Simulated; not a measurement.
# States layer by layer in 1T-GeI₂ monolayer

The density of states of 1T-GeI₂ monolayer, projected onto the atoms of each layer (PBE-D3(BJ), 42 × 42 k-points in the plane). Symbols along the top name the layers, the dashed line is the valence edge. The brightest or darkest 1 % of values share one colour.

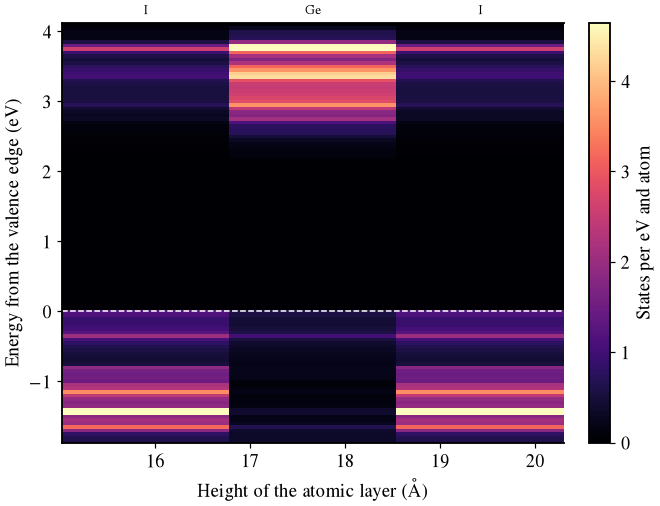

On this mesh of k-points the gap is 2.15 eV, and no layer has states in it. In the top 1 eV of the valence band the I layers at 15.9 and 19.4 Å have the most states per atom (1.00 per eV), in the lowest 1 eV of the conduction band the Ge layer at 17.7 Å (1.30). Spin–orbit coupling is left out. The sheet is a model: the run doesn't tell whether it can be made.

Unless a measurement is named, the values are calculated.

The run (SCF, bands and DOS, PBE-D3(BJ), GeI2, 3 atoms, k-mesh 42×42×1, cutoff 420 eV) took 2.1 min on 4 threads of Arm Neoverse V1, shared host.
